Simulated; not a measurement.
**Run report: IrAs, geometry relaxation (part 1 of 2)**

System: IrAs (Fd-3m, 4 atoms in the cell).
Method: DFT PBE, scalar-relativistic, plane waves, PAW, no spin polarisation.

The structure was made by swapping elements on the sites of another compound; it need not be a known phase. It belongs to a series of runs on one base structure; here: NaTl (B32) type (Fd-3m, No. 227).

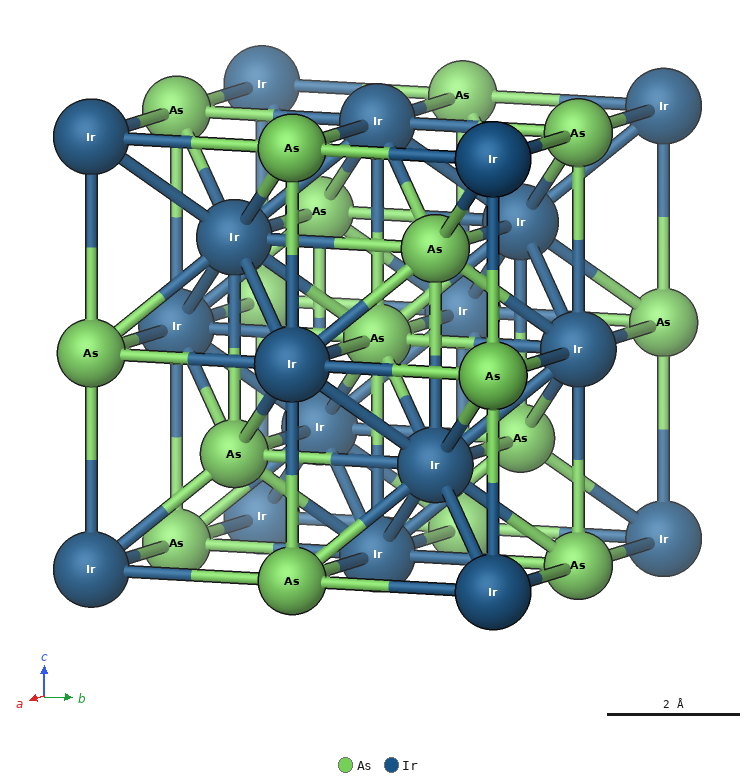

Figure 1. The input geometry (ball-and-stick view of the cell 4 times as large as that of the calculation, set on its symmetry axes, seen slightly off an axis).

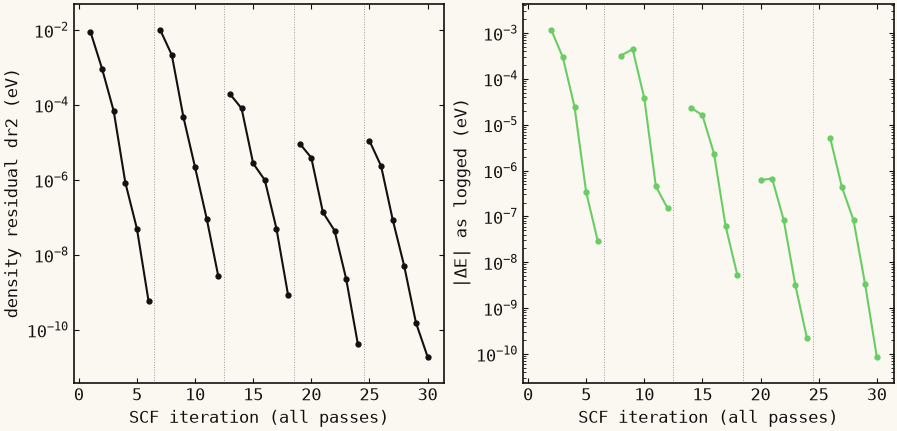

Figure 2. Convergence of the self-consistent field: density residual dr2 and size of the energy change against the SCF iteration. The dotted lines part the SCF passes of the relaxation: geometry steps, rejected trials and re-solves on a re-selected basis. The 5 passes take 6 iterations each, 30 in all.

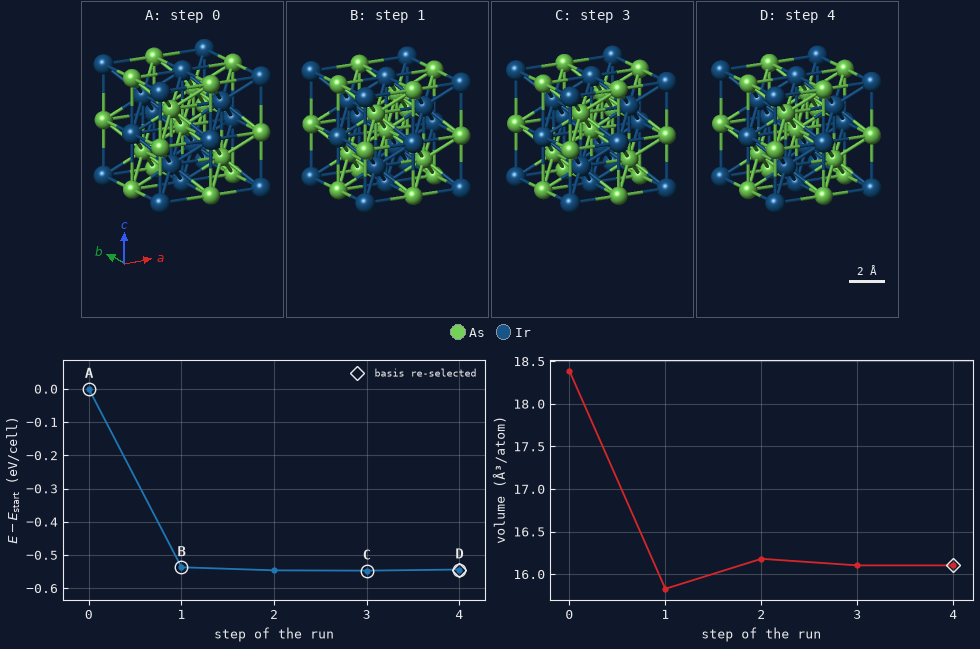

Figure 3. Frames of the relaxation (ball-and-stick view of the cell 4 times as large as that of the calculation, set on its symmetry axes, seen at an oblique angle) above the curves, on which the letters mark them (the first geometry is step 0 here and step 1 in the log).

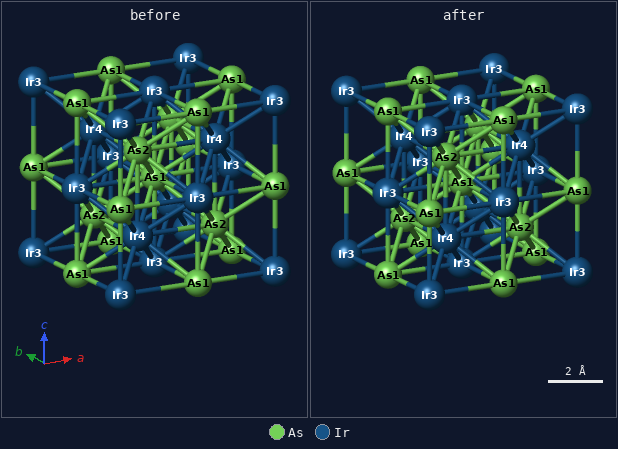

Figure 4. Before (left) and after (right) the relaxation, at one scale (ball-and-stick view of the cell 4 times as large as that of the calculation, set on its symmetry axes, seen at an oblique angle). The energy falls by 0.547 eV per cell of the calculation in 3 geometry steps. All forces vanish by symmetry, so only the cell relaxes. The pressure goes from −16.78 to 0.02 GPa. The atoms keep their places relative to the cell (all moves are under 0.005 Å). Cell: a = b = c 6.651 → 6.363 Å (−4.3 %). Volume −12.4 %. Distances before and after: As1–Ir3 3.326 → 3.182 Å, Ir3–Ir4 2.880 → 2.755 Å, As1–Ir4 2.880 → 2.755 Å, As1–As2 2.880 → 2.755 Å. The space group stays Fd-3m (No. 227). A last SCF at the same geometry on a re-selected plane-wave basis shifts the energy by +3.3 meV per cell of the calculation. (Atoms are counted from 1 in the order of the input.)

The input and output of the run follow.

**Input**
```yaml
crystal:
  lattice:
    - [0.0, 3.3255653096, 3.3255653096]
    - [3.3255653096, 0.0, 3.3255653096]
    - [3.3255653096, 3.3255653096, 0.0]
  atoms:
    - { symbol: As, position: [0.5, 0.5, 0.5] }
    - { symbol: As, position: [0.75, 0.75, 0.75] }
    - { symbol: Ir, position: [0.0, 0.0, 0.0] }
    - { symbol: Ir, position: [0.25, 0.25, 0.25] }
basis:
  ecutwfc: 420
kpoints:
  mp_grid: { grid: [4, 4, 4] }
hamiltonian:
  xc: pbe
scf:
  occupations: { method: gaussian, width: 0.1 }
  lower_state_search: "off"
output:
  forces: true
  stress: true
  eigenvalues: true
relax:
  adjacent_minimum: "off"
  f_tol: 0.04
  max_steps: 70
  cell: { stress_tol: 0.4 }
```

Command:
```bash
dft run input.yaml --threads 1 --pin off --max-ram 2560MiB --backend cpu --events-out ev --progress --plain --runs-dir out
```

**What the program printed**
```
Engine: dft, x86_64-unknown-linux-gnu
Pseudopotentials: kind: paw
Pseudopotential: As, paw, valence charge 15, recommended cutoff 420 eV (normal), As.paw
Pseudopotential: Ir, paw, valence charge 17, recommended cutoff 420 eV (normal), Ir.paw
Functional definition: PBE
  parameter kappa = 0.804
  parameter beta = 0.06672455060314922
  exchange = pbe_x(kappa = kappa, mu = beta*pi^2/3)
  correlation = pbe_c(beta = beta)
Crystal: 4 atoms, lattice volume = 73.557 Å³
Basis set: ecut = 420 eV, 1459 PW (Γ), exchange–correlation on 64×64×64 points (8 copies of the dense FFT grid, shifted against one another)
Bands: 39, of which v1, the nominal top of the filled ones, is band 32 counted from 1 (31 counted from 0)
Symmetry: 48 space group operations
Space group: Fd-3m (ITA 227), of the structure as read, at distance tolerance 4.2e-5 Å
k-points: 8 of 64
Non-local potential: As, projectors of the file, l = 0: 2, l = 1: 2, l = 2: 3, l = 3: 1
Non-local potential: Ir, projectors of the file, l = 0: 3, l = 1: 2, l = 2: 2, l = 3: 1
PAW form: soft (Blöchl's): semilocal exchange-correlation on the pseudo side does not see the compensation charge
PAW one-centre angular grid: As, 590 points (default); XC on 64 Gauss nodes
PAW one-centre angular grid: Ir, 590 points (default); XC on 64 Gauss nodes
Initial density: superposition of atomic densities (neutral atoms: chi_scale 0, normalization atom), corrected by the library's trained network
Initial wavefunctions: pseudopotential atomic-orbital guess
Functional: x = pbe(κ = 0.804, μ = 0.2195149727645171), c = pbe(β = 0.06672455060314922)
SCF iter   1: F=—  HF=-33579.976813 eV  |F-HF|=—  |Δ(HF+E_count)|=         —  Δρ=4.53e-3  dr2=8.98e-3  ethr=1.77e-3  ⟨swp⟩=5.5  Hψ=1013  notcnv=0
preconditioner: auto → none  [insulator: Δε(μ)=0.141 eV  Ē_g=6.804 eV  σ=0.100 eV  W_gap=0.68  n_scr=14 (ndim 8)  ℏωp=22.9 eV  f_vac=0.000  D(μ)=5.58/eV (n_scr^D=58)  ε∞_Penn≈12.3]
SCF iter   2: F=—  HF=-33579.977980 eV  |F-HF|=—  |Δ(HF+E_count)|=   1.17e-3  Δρ=1.84e-3  dr2=9.27e-4  ethr=1.40e-5  ⟨swp⟩=2.1  Hψ=486  notcnv=0
SCF iter   3: F=—  HF=-33579.978272 eV  |F-HF|=—  |Δ(HF+E_count)|=   2.92e-4  Δρ=4.34e-4  dr2=6.91e-5  ethr=1.45e-6  ⟨swp⟩=1.1  Hψ=306  notcnv=0
SCF iter   4: F=—  HF=-33579.978297 eV  |F-HF|=—  |Δ(HF+E_count)|=   2.45e-5  Δρ=4.01e-5  dr2=8.49e-7  ethr=1.08e-7  ⟨swp⟩=2.1  Hψ=373  notcnv=0
iter 5 did not close the SCF: its close was put off for the readings that it lacked (scf_convergence_deferred on its scf_iter line)
SCF iter   5: F=-33579.978297 eV  HF=-33579.978297 eV  |F-HF|=6.62e-9  |Δ(HF+E_count)|=   3.39e-7  Δρ=1.41e-5  dr2=4.95e-8  ethr=1.33e-9  ⟨swp⟩=2.1  Hψ=470  notcnv=0
SCF iter   6: F=-33579.978297 eV  HF=-33579.978297 eV  |F-HF|=1.46e-10  |Δ(HF+E_count)|=   2.90e-8  Δρ=1.13e-6  dr2=5.81e-10  ethr=7.73e-11  ⟨swp⟩=5.4  Hψ=1177  notcnv=0
SCF 1 converged in 6 iterations: F = -33579.978297 eV  dr2 = 5.81e-10
  greatest PAW one-centre occupation: 1.000 electrons in one spin orbital (limit 2), on the Ir atom at site 3 (counted from 0), in its partial waves of l = 0
relax step   1: F+E_penalty+E_count = -33579.97829722 eV  Δ(F+E_penalty+E_count) = +0.000e0 eV  max|allowed force component| = 1.850e-17 eV/Å  Δτ_max = 0.0000 Å  P = -16.781 GPa  Ω = 73.557 Å³  (6 SCF iters, dr2 threshold 1.00e-7 eV, accepted)
Crystal: 4 atoms, lattice volume = 63.316 Å³
Basis set: ecut = 420 eV, 1243 PW (Γ), exchange–correlation on 64×64×64 points (8 copies of the dense FFT grid, shifted against one another)
Initial density: handed on by an earlier stage of this run
Initial wavefunctions: those handed on with the density
iter 1 solved again at ethr=1.56e-5 eV; its pass at ethr=3.10e-3 eV (dr2=9.97e-3 eV) is discarded
SCF iter   1: F=—  HF=-33580.514888 eV  |F-HF|=—  |Δ(HF+E_count)|=         —  Δρ=5.93e-3  dr2=1.01e-2  ethr=1.56e-5  ⟨swp⟩=2.1  Hψ=1535  notcnv=0
preconditioner: auto → none  [insulator: Δε(μ)=0.180 eV  Ē_g=7.888 eV  σ=0.100 eV  W_gap=0.53  n_scr=14 (ndim 8)  ℏωp=24.7 eV  f_vac=0.000  D(μ)=5.14/eV (n_scr^D=58)  ε∞_Penn≈10.8]
SCF iter   2: F=—  HF=-33580.514566 eV  |F-HF|=—  |Δ(HF+E_count)|=   3.22e-4  Δρ=2.84e-3  dr2=2.15e-3  ethr=1.56e-5  ⟨swp⟩=2.2  Hψ=574  notcnv=0
SCF iter   3: F=—  HF=-33580.515010 eV  |F-HF|=—  |Δ(HF+E_count)|=   4.44e-4  Δρ=4.76e-4  dr2=4.72e-5  ethr=3.36e-6  ⟨swp⟩=1.5  Hψ=316  notcnv=0
SCF iter   4: F=—  HF=-33580.515048 eV  |F-HF|=—  |Δ(HF+E_count)|=   3.80e-5  Δρ=7.58e-5  dr2=2.17e-6  ethr=7.38e-8  ⟨swp⟩=2.4  Hψ=529  notcnv=0
iter 5 did not close the SCF: its close was put off for the readings that it lacked (scf_convergence_deferred on its scf_iter line)
SCF iter   5: F=-33580.515048 eV  HF=-33580.515049 eV  |F-HF|=3.33e-7  |Δ(HF+E_count)|=   4.49e-7  Δρ=1.14e-5  dr2=9.26e-8  ethr=3.38e-9  ⟨swp⟩=2.0  Hψ=480  notcnv=0
SCF iter   6: F=-33580.515048 eV  HF=-33580.515048 eV  |F-HF|=2.69e-10  |Δ(HF+E_count)|=   1.51e-7  Δρ=3.41e-6  dr2=2.68e-9  ethr=1.45e-10  ⟨swp⟩=2.0  Hψ=945  notcnv=0
SCF 2 converged in 6 iterations: F = -33580.515048 eV  dr2 = 2.68e-9
relax step   2: F+E_penalty+E_count = -33580.51504850 eV  Δ(F+E_penalty+E_count) = -5.368e-1 eV  max|allowed force component| = 2.660e-17 eV/Å  Δτ_max = 0.0000 Å  P = +3.112 GPa  Ω = 63.316 Å³  energy of the carried Pulay correction = +2.534e-3 eV  (6 SCF iters, dr2 threshold 4.00e-7 eV, accepted)
Crystal: 4 atoms, lattice volume = 64.725 Å³
iter 1 solved again at ethr=3.75e-7 eV; its pass at ethr=3.10e-3 eV (dr2=2.40e-4 eV) is discarded
SCF iter   1: F=—  HF=-33580.524316 eV  |F-HF|=—  |Δ(HF+E_count)|=         —  Δρ=9.30e-4  dr2=1.96e-4  ethr=3.75e-7  ⟨swp⟩=2.2  Hψ=1543  notcnv=0
preconditioner: auto → Kerker (q_TF=auto, 2.723 Å⁻¹)  [metal: Δε(μ)=0.025 eV  Ē_g=7.679 eV  σ=0.100 eV  W_gap=0.14  n_scr=14 (ndim 8)  ℏωp=24.4 eV  f_vac=0.000  D(μ)=5.25/eV (n_scr^D=58)]
SCF iter   2: F=—  HF=-33580.524339 eV  |F-HF|=—  |Δ(HF+E_count)|=   2.36e-5  Δρ=5.42e-4  dr2=8.13e-5  ethr=3.07e-7  ⟨swp⟩=1.1  Hψ=333  notcnv=0
SCF iter   3: F=—  HF=-33580.524356 eV  |F-HF|=—  |Δ(HF+E_count)|=   1.61e-5  Δρ=6.88e-5  dr2=2.75e-6  ethr=1.27e-7  ⟨swp⟩=2.6  Hψ=525  notcnv=0
SCF iter   4: F=—  HF=-33580.524353 eV  |F-HF|=—  |Δ(HF+E_count)|=   2.34e-6  Δρ=2.98e-5  dr2=9.88e-7  ethr=4.30e-9  ⟨swp⟩=2.0  Hψ=469  notcnv=0
iter 5 did not close the SCF: its close was put off for the readings that it lacked (scf_convergence_deferred on its scf_iter line)
SCF iter   5: F=-33580.524353 eV  HF=-33580.524353 eV  |F-HF|=3.25e-8  |Δ(HF+E_count)|=   6.09e-8  Δρ=7.35e-6  dr2=5.03e-8  ethr=1.54e-9  ⟨swp⟩=1.1  Hψ=313  notcnv=0
SCF iter   6: F=-33580.524353 eV  HF=-33580.524353 eV  |F-HF|=2.91e-10  |Δ(HF+E_count)|=   5.34e-9  Δρ=1.24e-6  dr2=8.51e-10  ethr=7.86e-11  ⟨swp⟩=2.0  Hψ=911  notcnv=0
SCF 3 converged in 6 iterations: F = -33580.524353 eV  dr2 = 8.51e-10
relax step   3: F+E_penalty+E_count = -33580.52435312 eV  Δ(F+E_penalty+E_count) = -9.305e-3 eV  max|allowed force component| = 4.799e-17 eV/Å  Δτ_max = 0.0000 Å  P = -0.829 GPa  Ω = 64.725 Å³  energy of the carried Pulay correction = +2.163e-3 eV  (6 SCF iters, dr2 threshold 4.00e-7 eV, accepted)
Crystal: 4 atoms, lattice volume = 64.416 Å³
iter 1 solved again at ethr=1.19e-8 eV; its pass at ethr=3.10e-3 eV (dr2=7.59e-6 eV) is discarded
```

Timing: the PBE cell relaxation behind this (4 atoms in its input) took 7.9 s (wall time) on one thread of Intel Xeon Platinum 8488C (Sapphire Rapids), with a peak memory of 0.38 GiB. The host was shared, so the time is rough. The program was a development build.
